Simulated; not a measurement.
C2H5BrGe (SMILES C[CH2][Ge][Br])

```yaml
atoms:
  - { symbol: C, position_ang: [-2.1095, -0.8984, 1.5517] }
  - { symbol: C, position_ang: [-2.3091, -0.0203, 0.3139] }
  - { symbol: Br, position_ang: [-3.8179, 1.4606, -2.2065] }
  - { symbol: Ge, position_ang: [-4.1982, -0.0286, -0.3865] }
  - { symbol: H, position_ang: [-1.0669, -0.8729, 1.9098] }
  - { symbol: H, position_ang: [-2.3555, -1.9545, 1.3490] }
  - { symbol: H, position_ang: [-2.7472, -0.5740, 2.3914] }
  - { symbol: H, position_ang: [-2.0449, 1.0353, 0.5093] }
  - { symbol: H, position_ang: [-1.6570, -0.3317, -0.5228] }
```

Geometry: B3LYP-D3(BJ)/def2-SVP.

Method: isolated molecule in a Gaussian basis; Kohn-Sham density functional theory, functional PBE0.

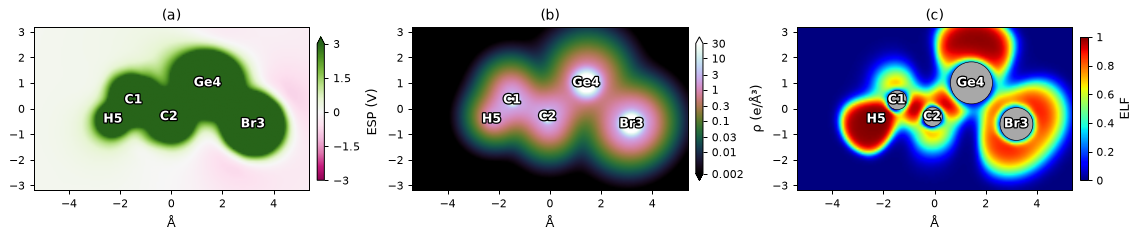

Figure 1. (a) molecular electrostatic potential; (b) electron density; (c) ELF on the plane of atoms C2, Ge4 and Br3. Grey discs cover the atomic cores in the ELF map.

Q: Interpret the plot.

A: The plane passes through C, Br, Ge and H nuclei. C–C (1.53 Å): ρ is about 1.6 e/Å³ halfway; the ELF peaks at about 0.95 between the atoms: localised, covalent bonding. C–Ge (2.01 Å): ρ at the midpoint is about 0.82 e/Å³; the ELF peaks at about 0.90 in the valence shell of C, 0.7 Å from its nucleus, and is about 0.75 at the midpoint. Ge–Br (2.38 Å): the density is about 0.6 e/Å³ at the midpoint, with its minimum of 0.54 e/Å³ about 1.0 Å from Ge; the ELF peaks at about 0.75 in the valence shell of Br, 1.0 Å from its nucleus, and is about 0.70 at the midpoint. C–H (1.10 Å): the density is about 1.9 e/Å³ at the midpoint; the ELF climbs to about 1 towards the hydrogen, as it does in any bond to H: an ordinary covalent bond to hydrogen. The ELF also peaks beside Br3, away from the bonds: lone-pair regions. In this plane, outside the dense part of the molecule, the potential is most negative (−0.8 V) near Br3.

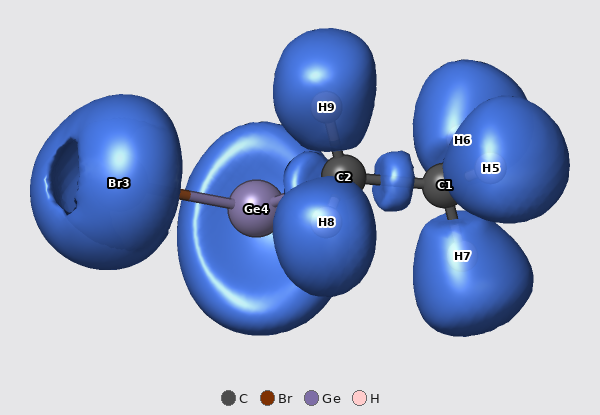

Figure 2. Isosurface of the ELF at 0.8 (blue), seen from one side. Core shells and regions of very low density are left out.

Q: Where are the electrons localised?

A: The surface consists of one region between bonded C–C atoms (shared pairs), five regions around hydrogen nuclei, one lobe of the valence shell of C pointing towards Ge (polar bonds), one ring or bowl of non-bonding electrons around Br and one lobe on Ge, pointing away from the bonds (lone pairs).

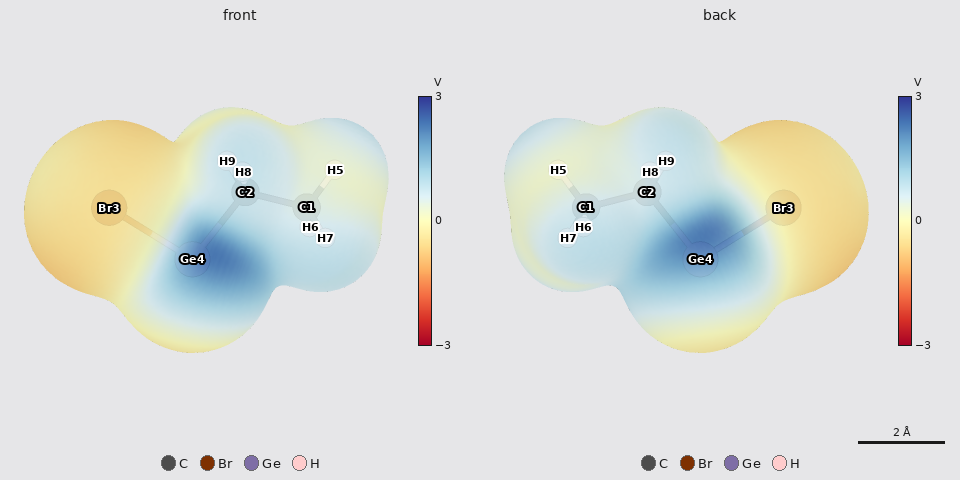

Figure 3. The electrostatic potential painted on the density surface at 0.002 e/bohr³, seen from the front and from behind; red is negative and blue positive.

Q: Which sites attract a positive test charge, and which a negative one?

A: A positive charge is drawn to the negative regions and a negative charge to the positive ones. The most negative region (about −0.7 V) lies over Br3, the most positive (about +2.3 V) over Ge4.

Q: How polar is the molecule by this calculation?

A: Its dipole moment is 2.51 D.

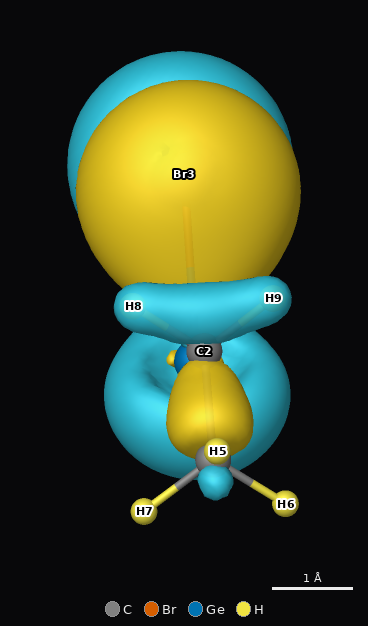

Figure 4. The HOMO−1 at ±0.08 Å⁻³ᐟ² (yellow and cyan are the two phases), seen at an oblique angle.

Q: Where does this orbital lie, and at what energy?

A: Its weight (Hirshfeld) is mainly on Br3 (about 80 %) and Ge4 (about 15 %); largely a lone pair of Br3. Its energy is −8.36 eV.

The run behind this (9 atoms in its input) needed 11 s of wall time on 2 threads of Arm Neoverse V1. Launch command: `dft run input.yaml --threads 2 --pin off --max-ram 4350MiB --events-out events.jsonl --progress --plain --runs-dir runs`. The host was shared, so the time is rough. The program was a development build.
